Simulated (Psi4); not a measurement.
**CAM-B3LYP/def2-TZVPP (core potential) run of I2 (iodine)**

Aim: the vertical singlet–triplet gap of I2 (iodine) at CAM-B3LYP/def2-TZVPP (core potential), from 2 runs. 

The calculation is run with Psi4 1.11.

2 further runs of the same task are left out: 1 that didn't finish, 1 set aside as unsound or not needed.

### 1 Starting point

I2: 2 atoms, total charge 0, spin state singlet. As SMILES, `II`. The coordinates come from a PBE0-D4/def2-TZVP relaxation.

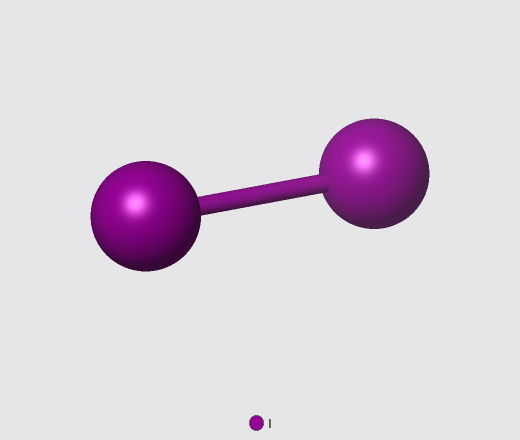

The structure, seen from a chosen angle (iodine purple).

### 2 Energy and forces at CAM-B3LYP/def2-TZVPP (core potential)

calc.inp reads:

```
memory 1.6 GB

molecule {
  0 1
  I      0.000000     0.000000     0.004660
  I      0.000000     0.000000     2.660350
  symmetry c1
  no_reorient
  no_com
}

set puream true
set e_convergence 1e-09
set d_convergence 1e-08
set scf_type pk
set dft_radial_points 99
set dft_spherical_points 590

e_tot, wfn = gradient("cam-b3lyp/def2-TZVPP", return_wfn=True)
oeprop(wfn, "QUADRUPOLE", "MULLIKEN_CHARGES", "DIPOLE")
print_variables()
```

The run is started by

```console
$ psi4 -n 1 calc.inp calc.out
```

calc.out:

```text
[...]
    !!!  WARNING: ECP capability is in beta. Please check occupations closely.  !!!
[...]
  Running in c1 symmetry.
[...]
  Nuclear repulsion =  124.538540518189222
[...]
  Multiplicity = 1
[...]
  Nalpha       = 25
  Nbeta        = 25
[...]
    Number of basis functions: 100
[...]
   @RKS iter   1:  -595.14133822239933   -4.84627e+00   9.11051e-03 ADIIS/DIIS
[...]
   @RKS iter   9:  -595.43943921711775   -4.88853e-12   2.87803e-09 DIIS
[...]
    Orbital Energies [Eh]
    ---------------------
    Doubly Occupied:
       1A     -6.945681     2A     -6.945676     3A     -4.975005
       4A     -4.974836     5A     -4.958748     6A     -4.958748
       7A     -4.958732     8A     -4.958732     9A     -2.023501
      10A     -2.018436    11A     -2.016644    12A     -2.016644
      13A     -2.015091    14A     -2.015091    15A     -2.002283
      16A     -2.002283    17A     -2.002169    18A     -2.002168
      19A     -0.839021    20A     -0.741991    21A     -0.430710
      22A     -0.384617    23A     -0.384617    24A     -0.314653
      25A     -0.314653
[...]
  @RKS Final Energy:  -595.43943921711775
   => Energetics <=
    Nuclear Repulsion Energy =            124.5385405181892224
    One-Electron Energy =               -1283.9540129334582161
    Two-Electron Energy =                 596.4075436900425302
    DFT Exchange-Correlation Energy =     -32.4315104918912382
    Empirical Dispersion Energy =           0.0000000000000000
    VV10 Nonlocal Energy =                  0.0000000000000000
    Total Energy =                       -595.4394392171177515
[...]
  -Total Gradient:
     Atom            X                  Y                   Z
    ------   -----------------  -----------------  -----------------
       1        0.000000002825    -0.000000000120     0.002201935108
       2       -0.000000002825     0.000000000120    -0.002201935108
[...]
 Multipole Moments:
 ------------------------------------------------------------------------------------
     Multipole            Electronic (a.u.)      Nuclear  (a.u.)        Total (a.u.)
 ------------------------------------------------------------------------------------
 L = 1.  Multiply by 2.5417464519 to convert [e a0] to [Debye]
 Dipole X            :         -0.0000000            0.0000000           -0.0000000
 Dipole Y            :          0.0000000            0.0000000            0.0000000
 Dipole Z            :       -125.9034755          125.9034755            0.0000000
 Magnitude           :                                                    0.0000000
 L = 2.  Multiply by 1.3450342976 to convert [e a0^2] to [Debye ang]
 Quadrupole XX       :        -40.6759044            0.0000000          -40.6759044
 Quadrupole XY       :         -0.0000000            0.0000000           -0.0000000
[...]
  Mulliken Charges: (a.u.)
   Center  Symbol    Alpha    Beta     Spin     Total
       1     I    12.50000 12.50000  0.00000 -0.00000
       2     I    12.50000 12.50000  0.00000  0.00000
   Total alpha = 25.00000, Total beta = 25.00000, Total charge =  0.00000
  Variable Map:
  ----------------------------------------------------------------------------
  "CURRENT ENERGY"              =>    -595.439439217118
  "CURRENT REFERENCE ENERGY"    =>    -595.439439217118
  "DD SOLVATION ENERGY"         =>       0.000000000000
  "DFT FUNCTIONAL TOTAL ENERGY" =>    -595.439439217118
[...]
```

Wall time 32 s (1 thread of Intel Xeon Platinum 8375C at 2.90GHz (Ice Lake), shared host); peak memory 0.72 GiB.

### 3 The triplet, same level

i2.json reads:

```json
{
 "schema_name": "qcschema_input",
 "schema_version": 1,
 "molecule": {
  "schema_name": "qcschema_molecule",
  "schema_version": 2,
  "symbols": ["I", "I"],
  "geometry": [0.0, 0.0, 0.00880612, 0.0, 0.0, 5.0273329],
  "molecular_charge": 0,
  "molecular_multiplicity": 3,
  "fix_symmetry": "c1",
  "fix_com": true,
  "fix_orientation": true
 },
 "driver": "gradient",
 "model": {
  "method": "cam-b3lyp",
  "basis": "def2-TZVPP"
 },
 "keywords": {
  "reference": "uks",
  "puream": true,
  "e_convergence": 1e-09,
  "d_convergence": 1e-08,
  "scf_type": "pk",
  "dft_radial_points": 99,
  "dft_spherical_points": 590,
  "maxiter": 100
 }
}
```

The run is started by

```console
$ psi4 --qcschema i2.json -n 1 --memory 1600MB
```

stdout:

```text
[...]
    !!!  WARNING: ECP capability is in beta. Please check occupations closely.  !!!
[...]
  Running in c1 symmetry.
[...]
  Nuclear repulsion =  124.538540372200615
[...]
  Multiplicity = 3
[...]
  Nalpha       = 26
  Nbeta        = 24
[...]
    Number of basis functions: 100
[...]
   @UKS iter   1:  -595.05936685200084   -4.76356e+00   9.22786e-03 DIIS/ADIIS
[...]
   @UKS iter  10:  -595.36977897824374   -6.59384e-12   2.70568e-09 DIIS
[...]
   @S^2 Observed:                2.008635359E+00
[...]
    Orbital Energies [Eh]
    ---------------------
    Alpha Occupied:
       1A     -6.944922     2A     -6.944922     3A     -4.967504
       4A     -4.967503     5A     -4.966548     6A     -4.966383
       7A     -4.956347     8A     -4.956346     9A     -2.019425
      10A     -2.017754    11A     -2.016423    12A     -2.016028
      13A     -2.008823    14A     -2.008719    15A     -2.008705
      16A     -2.007378    17A     -2.006207    18A     -2.004846
      19A     -0.850442    20A     -0.764970    21A     -0.456849
      22A     -0.409744    23A     -0.388449    24A     -0.345107
      25A     -0.321221    26A     -0.245798
    Alpha Virtual:
[...]
  @UKS Final Energy:  -595.36977897824374
   => Energetics <=
    Nuclear Repulsion Energy =            124.5385403722006146
    One-Electron Energy =               -1283.9717803566716157
    Two-Electron Energy =                 596.5057418132490739
    DFT Exchange-Correlation Energy =     -32.4422808070218878
    Empirical Dispersion Energy =           0.0000000000000000
    VV10 Nonlocal Energy =                  0.0000000000000000
    Total Energy =                       -595.3697789782437439
[...]
 Multipole Moments:
 ------------------------------------------------------------------------------------
     Multipole            Electronic (a.u.)      Nuclear  (a.u.)        Total (a.u.)
 ------------------------------------------------------------------------------------
 L = 1.  Multiply by 2.5417464519 to convert [e a0] to [Debye]
 Dipole X            :         -0.0000000            0.0000000           -0.0000000
 Dipole Y            :         -0.0000000            0.0000000           -0.0000000
 Dipole Z            :       -125.9034755          125.9034755            0.0000000
 Magnitude           :                                                    0.0000000
[...]
  -Total Gradient:
     Atom            X                  Y                   Z
    ------   -----------------  -----------------  -----------------
       1        0.000000000000    -0.000000000022     0.064929560490
       2       -0.000000000000     0.000000000022    -0.064929560490
[...]
```

The result, in JSON:

```text
{
 "driver": "gradient",
 "model": {
  "method": "cam-b3lyp",
  "basis": "def2-TZVPP"
 },
 "success": true,
 "return_result": [4.654479798661183e-13, -2.1965539723010772e-11, 0.06492956048952003, -2.634359855308483e-13, 2.1946437932037236e-11, -0.06492956048957836],
 "properties": {
  "calcinfo_nbasis": 100,
  "calcinfo_nmo": 100,
  "calcinfo_nalpha": 26,
  "calcinfo_nbeta": 24,
  "calcinfo_natom": 2,
  "nuclear_repulsion_energy": 124.53854037220061,
  "return_energy": -595.3697789782437,
  "return_gradient": [4.654479798661183e-13, -2.1965539723010772e-11, 0.06492956048952003, -2.634359855308483e-13, 2.1946437932037236e-11, -0.06492956048957836],
  "scf_one_electron_energy": -1283.9717803566716,
  "scf_two_electron_energy": 596.5057418132491,
  "scf_xc_energy": -32.44228080702189,
  "scf_dipole_moment": [-2.0694009444077138e-10, -7.29671449256891e-13, 4.064304448547773e-12],
  "scf_total_energy": -595.3697789782437,
  "scf_total_gradient": [4.654479798661183e-13, -2.1965539723010772e-11, 0.06492956048952003, -2.634359855308483e-13, 2.1946437932037236e-11, -0.06492956048957836],
  "scf_iterations": 10
 }
}
```

It took 35 s on 1 thread of Intel Xeon Platinum 8375C at 2.90GHz (Ice Lake), shared host; peak memory 0.72 GiB.

### 4 Outcome

At CAM-B3LYP/def2-TZVPP (core potential):

| quantity | value |
| --- | --- |
| singlet: total energy | -595.43944 Eh |
| singlet: dipole moment | 0.00 D |
| singlet: HOMO energy | -8.56 eV |
| singlet: LUMO energy | -2.57 eV |
| singlet: HOMO–LUMO gap | 6.00 eV |
| singlet: largest force on an atom | 0.113 eV/Å |
| triplet: total energy | -595.36978 Eh |
| triplet: dipole moment | 0.00 D |
| triplet: HOMO energy (highest over α and β) | -6.69 eV |
| triplet: LUMO energy (lowest over α and β) | -4.48 eV |
| triplet: ⟨S²⟩ | 2.009 |
| triplet: largest force on an atom | 3.339 eV/Å |
| vertical energy of the triplet above the singlet | 1.896 eV |

What this shows: At this shape the triplet lies 1.90 eV (44 kcal/mol) above the singlet.
